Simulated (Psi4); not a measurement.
## Single-point calculation of GaNH4

GaNH4, multiplicity 3, computed with MP3/aug-cc-pVDZ, UHF (Psi4 1.11).

The geometry is that of the parent species in another charge or spin state. The geometry comes from this level: GFN2-xTB.

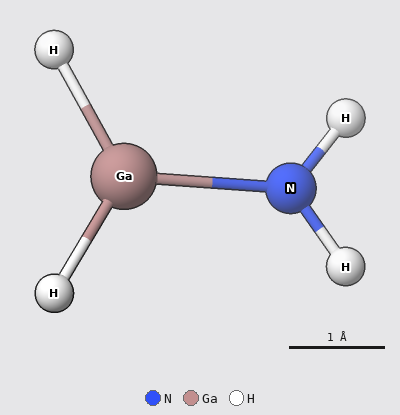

Fig. 1: The structure (ball-and-stick view, seen at a tilt). Sticks mark near contacts.

Input file (run.py)
```python
import numpy as np
from ase.calculators.psi4 import Psi4
from ase.io import read

mol = read('gah4n.xyz')
calc = Psi4(atoms=mol, method='mp3', basis='aug-cc-pVDZ', memory='1600MB', num_threads=1, charge=0, multiplicity=3, label='calc', reference='uhf')
calc.psi4.set_options({'puream': True, 'e_convergence': 1e-09, 'd_convergence': 1e-08, 'scf_type': 'pk', 'num_frozen_docc': 10, 'maxiter': 200, 'mp_type': 'conv'})
mol.calc = calc

print(f'energy: {mol.get_potential_energy():.6f} eV')
```

File gah4n.xyz
```
6
GaH4N
N     -0.010890    -0.953070     0.044760
Ga     0.008780     0.846340    -0.041070
H      0.261590    -1.585910    -0.698360
H     -0.294460    -1.503880     0.847580
H      0.468650     1.533200    -1.349240
H     -0.433670     1.663320     1.196330
```

Launch command:
```bash
python run.py
```

What the program printed
```
=> Loading Basis Set <=

    Name: AUG-CC-PVDZ
    Role: ORBITAL
    Keyword: BASIS

         ---------------------------------------------------------
                                   SCF
                              UHF Reference
                        1 Threads,   1525 MiB Core
         ---------------------------------------------------------

  ==> Geometry <==

    Molecular point group: c1
    Full point group: C1

    Geometry (in Angstrom), charge = 0, multiplicity = 3:

       Center              X                  Y                   Z               Mass
    ------------   -----------------  -----------------  -----------------  -----------------
         N           -0.016119989008    -1.471655009853     0.070147717514    14.003074004430
         GA           0.003550010992     0.327754990147    -0.015682282486    68.925573500000
         H            0.256360010992    -2.104495009853    -0.672972282486     1.007825032230
         H           -0.299689989008    -2.022465009853     0.872967717514     1.007825032230
         H            0.463420010992     1.014614990147    -1.323852282486     1.007825032230
         H           -0.438899989008     1.144734990147     1.221717717514     1.007825032230

  Running in c1 symmetry.

  Rotational constants: A =      3.33971  B =      0.34558  C =      0.31317 [cm^-1]
  Rotational constants: A = 100121.83983  B =  10360.19202  C =   9388.69829 [MHz]
  Nuclear repulsion =  108.900074512436206

  Charge       = 0
  Multiplicity = 3
  Electrons    = 42
  Nalpha       = 22
  Nbeta        = 20

  ==> Algorithm <==

  SCF Algorithm Type is PK.
  DIIS enabled.
  MOM disabled.
  Fractional occupation disabled.
  Guess Type is SAD.
  Energy threshold   = 1.00e-09
  Density threshold  = 1.00e-08
  Integral threshold = 1.00e-12

  ==> Primary Basis <==

  Basis Set: AUG-CC-PVDZ
    Blend: AUG-CC-PVDZ
    Number of shells: 43
    Number of basis functions: 95
    Number of Cartesian functions: 100
    Spherical Harmonics?: true
    Max angular momentum: 2

  ==> Integral Setup <==

  Using in-core PK algorithm.
   Calculation information:
      Number of atoms:                   6
      Number of AO shells:              43
      Number of primitives:            146
      Number of atomic orbitals:       100
      Number of basis functions:        95

      Integral cutoff                 1.00e-12
      Number of threads:                 1

  Performing in-core PK
  Using 20798160 doubles for integral storage.
  We computed 447877 shell quartets total.
  Whereas there are 447931 unique shell quartets.

  ==> DiskJK: Disk-Based J/K Matrices <==

    J tasked:                  Yes
    K tasked:                  Yes
    wK tasked:                  No
    Memory [MiB]:             1144
    Schwarz Cutoff:          1E-12

  Minimum eigenvalue in the overlap matrix is 5.2508537782E-04.
  Reciprocal condition number of the overlap matrix is 6.3810612251E-05.
    Using symmetric orthogonalization.

  ==> Pre-Iterations <==

  SCF Guess: Superposition of Atomic Densities via on-the-fly atomic UHF (no occupation information).

   -------------------------
    Irrep   Nso     Nmo
   -------------------------
     A         95      95
   -------------------------
    Total      95      95
   -------------------------

  ==> Iterations <==

                        Total Energy        Delta E     RMS |[F,P]|

   @UHF iter SAD: -1975.21364386637856   -1.97521e+03   0.00000e+00
   @UHF iter   1: -1978.99598727910575   -3.78234e+00   1.27758e-02 DIIS/ADIIS
   @UHF iter   2: -1979.73250360771158   -7.36516e-01   5.96334e-03 DIIS/ADIIS
   @UHF iter   3: -1979.84877202637699   -1.16268e-01   5.95119e-04 DIIS/ADIIS
   @UHF iter   4: -1979.85211389420942   -3.34187e-03   1.50906e-04 DIIS/ADIIS
   @UHF iter   5: -1979.85247049249983   -3.56598e-04   6.63066e-05 DIIS
   @UHF iter   6: -1979.85254392949400   -7.34370e-05   3.59970e-05 DIIS
   @UHF iter   7: -1979.85257130923378   -2.73797e-05   1.38790e-05 DIIS
   @UHF iter   8: -1979.85257595951612   -4.65028e-06   3.78402e-06 DIIS
   @UHF iter   9: -1979.85257631298646   -3.53470e-07   1.33683e-06 DIIS
   @UHF iter  10: -1979.85257636311098   -5.01245e-08   4.89874e-07 DIIS
   @UHF iter  11: -1979.85257637046493   -7.35395e-09   1.66626e-07 DIIS
   @UHF iter  12: -1979.85257637129007   -8.25139e-10   5.34981e-08 DIIS
   @UHF iter  13: -1979.85257637141808   -1.28011e-10   2.83541e-08 DIIS
   @UHF iter  14: -1979.85257637148447   -6.63931e-11   2.28556e-08 DIIS
   @UHF iter  15: -1979.85257637156610   -8.16271e-11   1.58372e-08 DIIS
   @UHF iter  16: -1979.85257637162704   -6.09361e-11   6.53566e-09 DIIS
  Energy and wave function converged.

  ==> Post-Iterations <==

   @Spin Contamination Metric:   2.915832331E-02
   @S^2 Expected:                2.000000000E+00
   @S^2 Observed:                2.029158323E+00
   @S   Expected:                1.000000000E+00
   @S   Observed:                1.000000000E+00

    Orbital Energies [Eh]
    ---------------------

    Alpha Occupied:

       1A   -378.836610     2A    -48.184122     3A    -42.514821
       4A    -42.511779     5A    -42.511211     6A    -15.734708
       7A     -6.388577     8A     -4.482377     9A     -4.481258
      10A     -4.476684    11A     -1.331834    12A     -1.185560
      13A     -1.183343    14A     -1.183186    15A     -1.179349
      16A     -1.177741    17A     -0.798934    18A     -0.744657
      19A     -0.674095    20A     -0.505241    21A     -0.388973
      22A     -0.165765

    Alpha Virtual:

      23A      0.001737    24A      0.027071    25A      0.049591
      26A      0.052026    27A      0.057756    28A      0.062163
      29A      0.092387    30A      0.121384    31A      0.123333
      32A      0.130897    33A      0.146601    34A      0.156840
      35A      0.166659    36A      0.179006    37A      0.186963
      38A      0.210359    39A      0.212101    40A      0.244007
      41A      0.282602    42A      0.314762    43A      0.327209
      44A      0.345895    45A      0.347930    46A      0.378104
      47A      0.392020    48A      0.421829    49A      0.429824
      50A      0.429926    51A      0.457476    52A      0.481828
      53A      0.503105    54A      0.516204    55A      0.518992
      56A      0.559254    57A      0.573981    58A      0.639166
      59A      0.639260    60A      0.653998    61A      0.666079
      62A      0.677381    63A      0.735451    64A      0.838038
      65A      0.845427    66A      0.855612    67A      0.895474
      68A      0.933222    69A      0.969833    70A      0.977982
      71A      1.150525    72A      1.152486    73A      1.270719
      74A      1.286014    75A      1.385557    76A      1.814389
      77A      1.862041    78A      1.894155    79A      1.940414
      80A      1.952529    81A      1.984034    82A      2.028518
      83A      2.034854    84A      2.112457    85A      2.208667
      86A      2.245366    87A      2.290610    88A      2.304402
      89A      2.362104    90A      2.386117    91A      2.502943
      92A      2.585811    93A      2.752945    94A      3.124746
      95A      3.393427

    Beta Occupied:

       1A   -378.835277     2A    -48.183592     3A    -42.512256
       4A    -42.511666     5A    -42.511128     6A    -15.699603
       7A     -6.385936     8A     -4.481346     9A     -4.476168
      10A     -4.474783    11A     -1.228392    12A     -1.183531
      13A     -1.179858    14A     -1.179229    15A     -1.174925
      16A     -1.156001    17A     -0.771527    18A     -0.700245
      19A     -0.485974    20A     -0.402549

    Beta Virtual:

      21A     -0.036403    22A      0.007196    23A      0.027918
      24A      0.047528    25A      0.051818    26A      0.058493
      27A      0.074240    28A      0.101327    29A      0.122465
      30A      0.131619    31A      0.140769    32A      0.162946
      33A      0.169992    34A      0.177018    35A      0.181589
      36A      0.192347    37A      0.202512    38A      0.215029
      39A      0.236177    40A      0.263647    41A      0.303803
      42A      0.316649    43A      0.337099    44A      0.352505
      45A      0.353159    46A      0.387840    47A      0.427694
      48A      0.431551    49A      0.432998    50A      0.460863
      51A      0.477708    52A      0.484869    53A      0.505546
      54A      0.535122    55A      0.557786    56A      0.572019
      57A      0.582375    58A      0.656793    59A      0.677624
      60A      0.682512    61A      0.691120    62A      0.701460
      63A      0.750206    64A      0.858758    65A      0.865854
      66A      0.874921    67A      0.932562    68A      0.937207
      69A      0.978568    70A      0.987721    71A      1.154928
      72A      1.278442    73A      1.283490    74A      1.288598
      75A      1.391611    76A      1.828800    77A      1.857799
      78A      1.910903    79A      1.937378    80A      1.964296
      81A      1.981531    82A      2.032440    83A      2.038177
      84A      2.131698    85A      2.211583    86A      2.244173
      87A      2.296981    88A      2.332747    89A      2.365373
      90A      2.434156    91A      2.581821    92A      2.662303
      93A      2.774962    94A      3.153931    95A      3.406503

    Final Occupation by Irrep:
              A
    DOCC [    20 ]
    SOCC [     2 ]
    NA   [    22 ]
    NB   [    20 ]

  @UHF Final Energy: -1979.85257637162704

   => Energetics <=

    Nuclear Repulsion Energy =            108.9000745124362055
    One-Electron Energy =               -2977.3304916892757319
    Two-Electron Energy =                 888.5778408052121904
    Total Energy =                      -1979.8525763716272650

  UHF NO Occupations:
  HONO-2 :   20  A 1.9914099
  HONO-1 :   21  A 1.0000000
  HONO-0 :   22  A 1.0000000
  LUNO+0 :   23  A 0.0085901
  LUNO+1 :   24  A 0.0028733
  LUNO+2 :   25  A 0.0016488
  LUNO+3 :   26  A 0.0009465

Computation Completed

Properties will be evaluated at   0.000000,   0.000000,   0.000000 [a0]

Properties computed using the SCF density matrix

 Multipole Moments:

 ------------------------------------------------------------------------------------
     Multipole            Electronic (a.u.)      Nuclear  (a.u.)        Total (a.u.)
 ------------------------------------------------------------------------------------

 L = 1.  Multiply by 2.5417464519 to convert [e a0] to [Debye]
 Dipole X            :          0.0138012           -0.0408172           -0.0270160
 Dipole Y            :          1.1608823           -3.9850363           -2.8241541
 Dipole Z            :         -0.0574053            0.1941583            0.1367529
 Magnitude           :                                                    2.8275922

 ------------------------------------------------------------------------------------

	total time  =          7 seconds =       0.12 minutes
 MINTS: Wrapper to libmints.

   Calculation information:
      Number of threads:                 1
      Number of atoms:                   6
      Number of AO shells:              43
      Number of SO shells:              43
      Number of primitives:            146
      Number of atomic orbitals:       100
      Number of basis functions:        95

      Number of irreps:                  1
      Integral cutoff                 1.00e-12
      Number of functions per irrep: [  95 ]

 OEINTS: Overlap, kinetic, potential, dipole, and quadrupole integrals
         stored in file 35.

      Computing two-electron integrals...done
      Computed 10159003 non-zero two-electron integrals.
        Stored in file 33.

  Module OCC Options:
  ----------------------------------------------------------------------------
  ACTIVE                        => (empty)
  BASIS_RELATIVISTIC            => (empty)
  BENCH                         => (empty)
  CACHELEVEL                    => (empty)
  CCL_ENERGY                    => (empty)
  CC_MAXITER                    => (empty)
  CC_TYPE                       => (empty)
  CEPA_OS_SCALE                 => (empty)
  CEPA_SOS_SCALE                => (empty)
  CEPA_SS_SCALE                 => (empty)
  CEPA_TYPE                     => (empty)
  CI_TYPE                       => (empty)
  CUBEPROP_BASIS_FUNCTIONS      => (empty)
  CUBEPROP_FILEPATH             => (empty)
  CUBEPROP_ISOCONTOUR_THRESHOLD => (empty)
  CUBEPROP_ORBITALS             => (empty)
  CUBEPROP_TASKS                => (empty)
  CUBIC_BASIS_TOLERANCE         => (empty)
  CUBIC_BLOCK_MAX_POINTS        => (empty)
  CUBIC_GRID_OVERAGE            => (empty)
  CUBIC_GRID_SPACING            => (empty)
  CUTOFF                        => (empty)
  DDX                           => (empty)
  DEBUG                         => (empty)
  DERTYPE                       => (empty)
  DF_BASIS_CC                   => (empty)
  DIE_IF_NOT_CONVERGED          => (empty)
  DIIS_MAX_VECS                 => (empty)
  DIIS_MIN_VECS                 => (empty)
  DKH_ORDER                     => (empty)
  DOCC                          => (empty)
  DO_DIIS                       => (empty)
  DO_LEVEL_SHIFT                => (empty)
  DO_SCS                        => (empty)
  DO_SOS                        => (empty)
  E3_SCALE                      => (empty)
  EA_POLES                      => (empty)
  EKT_EA                        => (empty)
  EKT_IP                        => (empty)
  EP_EA_POLES                   => (empty)
  EP_IP_POLES                   => (empty)
  EP_MAXITER                    => (empty)
  EXTERNAL_POTENTIAL_SYMMETRY   => (empty)
  E_CONVERGENCE                 => 1e-09           !
  FREEZE_CORE                   => (empty)
  FREEZE_CORE_POLICY            => (empty)
  FROZEN_DOCC                   => (empty)
  FROZEN_UOCC                   => (empty)
  INTEGRAL_PACKAGE              => (empty)
  IP_POLES                      => (empty)
  LEVEL_SHIFT                   => (empty)
  LITERAL_CFOUR                 => (empty)
  LS_THC_BASIS_TOLERANCE        => (empty)
  LS_THC_DF                     => (empty)
  LS_THC_PRUNING_SCHEME         => (empty)
  LS_THC_RADIAL_POINTS          => (empty)
  LS_THC_SPHERICAL_POINTS       => (empty)
  LS_THC_S_EPSILON              => (empty)
  LS_THC_WEIGHTS_TOLERANCE      => (empty)
  MAT_NUM_COLUMN_PRINT          => (empty)
  MAX_MOGRAD_CONVERGENCE        => (empty)
  MAX_RADIAL_MOMENT             => (empty)
  MBIS_D_CONVERGENCE            => (empty)
  MBIS_MAXITER                  => (empty)
  MBIS_PRUNING_SCHEME           => (empty)
  MBIS_RADIAL_POINTS            => (empty)
  MBIS_SPHERICAL_POINTS         => (empty)
  MOGRAD_DAMPING                => (empty)
  MOLDEN_WITH_VIRTUAL           => (empty)
  MO_MAXITER                    => (empty)
  MO_READ                       => (empty)
  MO_STEP_MAX                   => (empty)
  MO_WRITE                      => (empty)
  MP2_OS_SCALE                  => (empty)
  MP2_SOS_SCALE                 => (empty)
  MP2_SOS_SCALE2                => (empty)
  MP2_SS_SCALE                  => (empty)
  MP2_TYPE                      => (empty)
  MP_TYPE                       => CONV            !
  NAT_ORBS                      => (empty)
  NUM_FROZEN_DOCC               => 10              !
  NUM_FROZEN_UOCC               => (empty)
  NUM_GPUS                      => (empty)
  OCC_ORBS_PRINT                => (empty)
  OEPROP                        => (empty)
  OPT_METHOD                    => (empty)
  ORBITAL_OPTIMIZER_PACKAGE     => (empty)
  ORB_OPT                       => FALSE           !
  ORB_RESP_SOLVER               => (empty)
  ORTH_TYPE                     => (empty)
  OS_SCALE                      => (empty)
  PARENT_SYMMETRY               => (empty)
  PCG_BETA_TYPE                 => (empty)
  PCG_CONVERGENCE               => (empty)
  PCG_MAXITER                   => (empty)
  PCM                           => (empty)
  PE                            => (empty)
  PRINT                         => (empty)
  PRINT_NOONS                   => (empty)
  PROPERTIES                    => (empty)
  PROPERTIES_ORIGIN             => (empty)
  PUREAM                        => TRUE            !
  QC_MODULE                     => (empty)
  RAS1                          => (empty)
  RAS2                          => (empty)
  RAS3                          => (empty)
  RAS4                          => (empty)
  RELATIVISTIC                  => (empty)
  RELAXED                       => (empty)
  REMP_A                        => (empty)
  RESTRICTED_DOCC               => (empty)
  RESTRICTED_UOCC               => (empty)
  RMS_MOGRAD_CONVERGENCE        => (empty)
  R_CONVERGENCE                 => (empty)
  SCF_TYPE                      => PK              !
  SCREENING                     => (empty)
  SCS_TYPE                      => (empty)
  SOCC                          => (empty)
  SOS_TYPE                      => (empty)
  SPIN_SCALE_TYPE               => NONE            !
  SS_SCALE                      => (empty)
  SYMMETRIZE                    => (empty)
  TPDM_ABCD_TYPE                => (empty)
  WFN                           => (empty)
  WFN_TYPE                      => OMP3            !
  WRITER_FILE_LABEL             => (empty)
  ZORA_BASIS_TOLERANCE          => (empty)
  ZORA_NR_DEBUG                 => (empty)
  ZORA_PRUNING_SCHEME           => (empty)
  ZORA_RADIAL_POINTS            => (empty)
  ZORA_SPHERICAL_POINTS         => (empty)

 ==============================================================================
 ==============================================================================
 ==============================================================================

                             MP3

 ==============================================================================
 ==============================================================================
 ==============================================================================

	MO spaces per irreps...

	IRREP   FC   AOCC  BOCC  AVIR    BVIR  FV
	==========================================
	   A    10    12    10    73     75     0
	==========================================

	Computing MP2 energy using SCF MOs (Canonical MP2)...
	==============================================================================
	Nuclear Repulsion Energy (a.u.)    :   108.90007451243621
	SCF Energy (a.u.)                  : -1979.85257637162704
	REF Energy (a.u.)                  : -1979.85257637162704
	Alpha-Alpha Contribution (a.u.)    :    -0.03911468596098
	Alpha-Beta Contribution (a.u.)     :    -0.18927083158666
	Beta-Beta Contribution (a.u.)      :    -0.01696338552397
	Scaled_SS Correlation Energy (a.u.):    -0.01869269049498
	Scaled_OS Correlation Energy (a.u.):    -0.22712499790399
	SCS-MP2 Total Energy (a.u.)        : -1980.09839406002584
	SOS-MP2 Total Energy (a.u.)        : -1980.09862845268958
	SCSN-MP2 Total Energy (a.u.)       : -1979.95127377744075
	SCS-MP2-VDW Total Energy (a.u.)    : -1980.12288207180040
	SOS-PI-MP2 Total Energy (a.u.)     : -1980.11755553584840
	MP2 Correlation Energy (a.u.)      :    -0.24534890307161
	MP2 Total Energy (a.u.)            : -1980.09792527469858
	==============================================================================

	Computing MP3 energy using SCF MOs (Canonical MP3)...
	==============================================================================
	Nuclear Repulsion Energy (a.u.)    :   108.90007451243621
	SCF Energy (a.u.)                  : -1979.85257637162704
	REF Energy (a.u.)                  : -1979.85257637162704
	Alpha-Alpha Contribution (a.u.)    :    -0.04042778741306
	Alpha-Beta Contribution (a.u.)     :    -0.21720730048258
	Beta-Beta Contribution (a.u.)      :    -0.01677467400385
	MP2.5 Correlation Energy (a.u.)    :    -0.25987933248553
	MP2.5 Total Energy (a.u.)          : -1980.11245570411256
	SCS-MP3 Total Energy (a.u.)        : -1980.10565927473272
	3rd Order Energy (a.u.)            :    -0.02906085882796
	MP3 Correlation Energy (a.u.)      :    -0.27440976189949
	MP3 Total Energy (a.u.)            : -1980.12698613352654
	==============================================================================

	total time  =         12 seconds =       0.20 minutes
```

Standard output
```
energy: -53881.999797 eV
```

Results in brief

| quantity | value |
| --- | --- |
| outcome | converged |
| total energy | −1980.126986 hartree |
| SCF energy | −1979.852576 hartree |
| MP2 energy | −1980.097925 hartree |
| correlation energy | −0.274410 hartree |
| basis functions | 95 |
| ⟨S²⟩ | 2.029 |
| hardware | 1 thread of Intel Xeon @ 2.90GHz (Ice Lake), 16 GiB of memory available, shared host |
| wall time | 24 s |
| peak memory | 0.75 GiB |
